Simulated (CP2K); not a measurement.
# AM1 run of [SnF3]− (SMILES [F][Sn-]([F])[F])

What is the energy change on altering one bond length of [SnF3]− at AM1? 

The results are computed with CP2K 2026.2.

4 further runs of the same task are left out: 4 set aside as unsound or not needed.

**1. The structure to begin with**

[SnF3]−: 4 atoms, total charge -1, spin state singlet. SMILES: `[F][Sn-]([F])[F]`. Geometry: a GFN2-xTB relaxation, a rough one for these elements and not checked as a minimum.

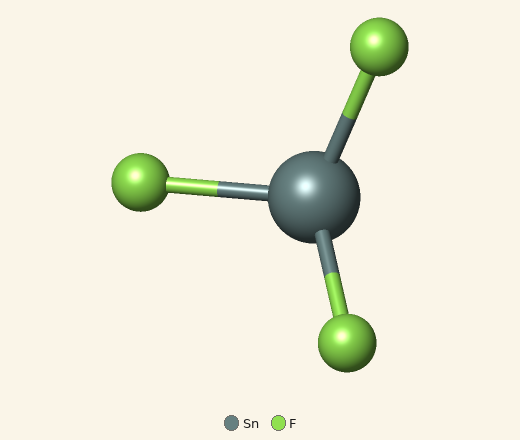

Viewed from a chosen angle; tin teal, fluorine green.

**2. Energy and forces at AM1**

File calc.inp:

```
&GLOBAL
 PROJECT calc
 RUN_TYPE ENERGY_FORCE
 PRINT_LEVEL MEDIUM
&END GLOBAL

&FORCE_EVAL
 METHOD QUICKSTEP
 &DFT
  CHARGE -1
  &QS
   METHOD AM1
   EPS_DEFAULT 1.0E-10
   &SE
    &COULOMB
     CUTOFF [angstrom] 50
     RC_RANGE [angstrom] 0
    &END COULOMB
    &EXCHANGE
     CUTOFF [angstrom] 50
     RC_RANGE [angstrom] 0
    &END EXCHANGE
   &END SE
  &END QS
  &POISSON
   PERIODIC NONE
   POISSON_SOLVER ANALYTIC
  &END POISSON
  &SCF
   SCF_GUESS ATOMIC
   EPS_SCF 1.0E-06
   MAX_SCF 150
   ADDED_MOS 8
   &DIAGONALIZATION
    ALGORITHM STANDARD
   &END DIAGONALIZATION
   &MIXING
    METHOD DIRECT_P_MIXING
    ALPHA 0.4
   &END MIXING
  &END SCF
  &PRINT
   &MOMENTS
    PERIODIC F
    REFERENCE COM
    MAX_MOMENT 1
   &END MOMENTS
   &MO ON
    ENERGIES T
    OCCUPATION_NUMBERS T
    NDIGITS 6
    &EACH
     QS_SCF 0
    &END EACH
    ADD_LAST NUMERIC
   &END MO
   &HIRSHFELD OFF
   &END HIRSHFELD
  &END PRINT
 &END DFT
 &SUBSYS
  &CELL
   ABC 13.3 13.8 10.6
   PERIODIC NONE
  &END CELL
  &COORD
   Sn     6.119375     6.885660     5.624525
   F      8.291695     6.843980     5.012595
   F      5.072525     8.775920     4.975475
   F      5.008305     5.024080     5.001595
  &END COORD
 &END SUBSYS
 &PRINT
  &FORCES ON
  &END FORCES
 &END PRINT
&END FORCE_EVAL
```

On the command line:

```console
$ OMP_NUM_THREADS=1 cp2k.psmp -i calc.inp > calc.out 2>&1
```

Log:

```text
CP2K| version string:                                       CP2K version 2026.2
[...]
 GLOBAL| Method name                                                        CP2K
[...]
 GLOBAL| Run type                                                   ENERGY_FORCE
[...]
 *** WARNING in qs_environment.F:2210 :: More added MOs requested than     ***
 *** available. The full set of unoccupied MOs will be used. Use           ***
 *** 'ADDED_MOS -1' to always use all available MOs and to get rid of this ***
[...]
                             - Atoms:                                          4
[...]
                             - Spherical basis functions:                     16
[...]
 Number of electrons:                                                         26
[...]
     1 P_Mix/Diag. 0.40E+00    0.0     0.87978413       -54.4981126990 -5.45E+01
[...]
    15 DIIS/Diag.  0.17E-06    0.0     0.00000067       -56.5676804278 -3.06E-11
  *** SCF run converged in    15 steps ***
  Core-core repulsion energy [eV]:                           1034.27881123261704
  Core Hamiltonian energy [eV]:                             -2707.57389407469918
  Two-electron integral energy [eV]:                          268.02043369142461
  Electronic energy [eV]:                                   -2573.56367722898631
  Total energy [eV]:                                        -1539.28486599636972
  Atomic reference energy [eV]:                              1533.14883467056848
  Heat of formation [kcal/mol]:                              -141.50025509770845
[...]
 SE_DIPOLE| Moment [Debye]          0.02473408      -0.01611849      -2.56753310
 SE_DIPOLE| Derivative [a.u.]       0.00000000       0.00000000       0.00000000
 ENERGY| Total FORCE_EVAL ( QS ) energy [hartree]            -56.567680427818679
 FORCES| Atomic forces [hartree/bohr]
 FORCES|   Atom     x               y               z               |f|
 FORCES|      1  2.01310942E-04 -6.29057872E-05 -1.39697183E-02   1.39713103E-02
 FORCES|      2 -5.22154390E-02  9.28092573E-04  4.28874940E-03   5.23994924E-02
 FORCES|      3  2.52426251E-02 -4.55189622E-02  5.16030317E-03   5.23048255E-02
 FORCES|      4  2.67715030E-02  4.46537755E-02  4.52066570E-03   5.22600178E-02
 FORCES| Sum     1.66533454E-16 -5.55111512E-16 -1.66533454E-16
 FORCES| Total atomic force                                       6.03005451E-16
[...]
```

Run time: 0.26 s. Hardware: 1 thread of Arm Neoverse V1, shared host.

**3. The distorted shape, same level**

File qs.inp:

```
&GLOBAL
  PROJECT_NAME qs
  RUN_TYPE ENERGY_FORCE
  PRINT_LEVEL MEDIUM
&END GLOBAL

&FORCE_EVAL
  METHOD QS
  &DFT
    CHARGE -1
    # Quickstep
    &QS
      METHOD AM1
      EPS_DEFAULT 1.0E-10
      &SE
        &COULOMB
          CUTOFF [angstrom] 50
          RC_RANGE [angstrom] 0
        &END COULOMB
        &EXCHANGE
          CUTOFF [angstrom] 50
          RC_RANGE [angstrom] 0
        &END EXCHANGE
      &END SE
    &END QS
    &POISSON
      PERIODIC NONE
      POISSON_SOLVER ANALYTIC
    &END POISSON
    # self-consistent field
    &SCF
      SCF_GUESS ATOMIC
      EPS_SCF 1.0E-06
      MAX_SCF 150
      ADDED_MOS 8
      &DIAGONALIZATION
        ALGORITHM STANDARD
      &END DIAGONALIZATION
      &MIXING
        METHOD DIRECT_P_MIXING
        ALPHA 0.4
      &END MIXING
    &END SCF
    &PRINT
      &MOMENTS
        PERIODIC F
        REFERENCE COM
        MAX_MOMENT 1
      &END MOMENTS
      &MO ON
        ENERGIES T
        OCCUPATION_NUMBERS T
        NDIGITS 6
        &EACH
          QS_SCF 0
        &END EACH
        ADD_LAST NUMERIC
      &END MO
      &HIRSHFELD OFF
      &END HIRSHFELD
    &END PRINT
  &END DFT
  # atoms, cell and kinds
  &SUBSYS
    # vacuum box
    &CELL
      ABC 13.8 14.9 11
      PERIODIC NONE
    &END CELL
    &COORD
      Sn     6.651332     6.868562     6.019247
      F      8.823652     6.826882     5.407317
      F      4.976348     9.893018     4.980753
      F      5.540262     5.006982     5.396317
    &END COORD
  &END SUBSYS
  # extra output
  &PRINT
    &FORCES ON
    &END FORCES
  &END PRINT
&END FORCE_EVAL
```

On the command line:

```console
$ OMP_NUM_THREADS=1 cp2k.psmp -i qs.inp -o qs.out
```

Log:

```text
CP2K| version string:                                       CP2K version 2026.2
[...]
 GLOBAL| Method name                                                        CP2K
[...]
 GLOBAL| Run type                                                   ENERGY_FORCE
[...]
 *** WARNING in qs_environment.F:2210 :: More added MOs requested than     ***
 *** available. The full set of unoccupied MOs will be used. Use           ***
 *** 'ADDED_MOS -1' to always use all available MOs and to get rid of this ***
[...]
                             - Atoms:                                          4
[...]
                             - Spherical basis functions:                     16
[...]
 Number of electrons:                                                         26
[...]
     1 P_Mix/Diag. 0.40E+00    0.0     0.96078716       -54.5763853652 -5.46E+01
[...]
    20 DIIS/Diag.  0.83E-07    0.0     0.00000049       -56.4512914590 -4.19E-13
  *** SCF run converged in    20 steps ***
  Core-core repulsion energy [eV]:                            894.32448454623909
  Core Hamiltonian energy [eV]:                             -2714.83563045299888
  Two-electron integral energy [eV]:                          568.78676963280998
  Electronic energy [eV]:                                   -2430.44224563659373
  Total energy [eV]:                                        -1536.11776109035509
  Atomic reference energy [eV]:                              1533.14883467056848
  Heat of formation [kcal/mol]:                               -68.46507513735062
[...]
 SE_DIPOLE| Moment [Debye]         -3.99958333       7.25041899      -5.19794659
 SE_DIPOLE| Derivative [a.u.]       0.00000000       0.00000000       0.00000000
 ENERGY| Total FORCE_EVAL ( QS ) energy [hartree]            -56.451291459042992
 FORCES| Atomic forces [hartree/bohr]
 FORCES|   Atom     x               y               z               |f|
 FORCES|      1  1.64486298E-02 -2.92460366E-02 -3.04782626E-02   4.53300405E-02
 FORCES|      2 -6.27210235E-02 -4.45164724E-03  1.28134149E-02   6.41710803E-02
 FORCES|      3  9.41386158E-03 -1.69916056E-02  4.54612348E-03   1.99500047E-02
 FORCES|      4  3.68585321E-02  5.06892894E-02  1.31187243E-02   6.40316826E-02
 FORCES| Sum     5.55111512E-17 -1.66533454E-16  2.77555756E-17
 FORCES| Total atomic force                                       1.77722399E-16
[...]
```

It took 0.28 s on 1 thread of Arm Neoverse V1, shared host.

**4. Summary of results**

At AM1:

```
                                                          quantity            value
                                         first shape: total energy     -56.56768 Eh
                                          first shape: HOMO energy         -4.08 eV
                                          first shape: LUMO energy          4.91 eV
                                        first shape: HOMO–LUMO gap          8.99 eV
            first shape: heat of formation at this unrelaxed shape  -141.5 kcal/mol
                             first shape: largest force on an atom       2.694 eV/Å
                                     distorted shape: total energy     -56.45129 Eh
                                      distorted shape: HOMO energy         -2.75 eV
                                      distorted shape: LUMO energy          2.75 eV
                                    distorted shape: HOMO–LUMO gap          5.50 eV
        distorted shape: heat of formation at this unrelaxed shape   -68.5 kcal/mol
                         distorted shape: largest force on an atom       3.300 eV/Å
energy change with the Sn1–F3 bond stretched from 2.256 to 3.610 Å         3.167 eV
```

What this shows: With the Sn1–F3 bond stretched from 2.256 to 3.610 Å the energy rises by 3.17 eV (73 kcal/mol). The first shape isn't relaxed at this level, so the change isn't measured from a minimum. The largest force (first shape) is 2.69 eV/Å: the shape isn't a stationary point for this species at this level.
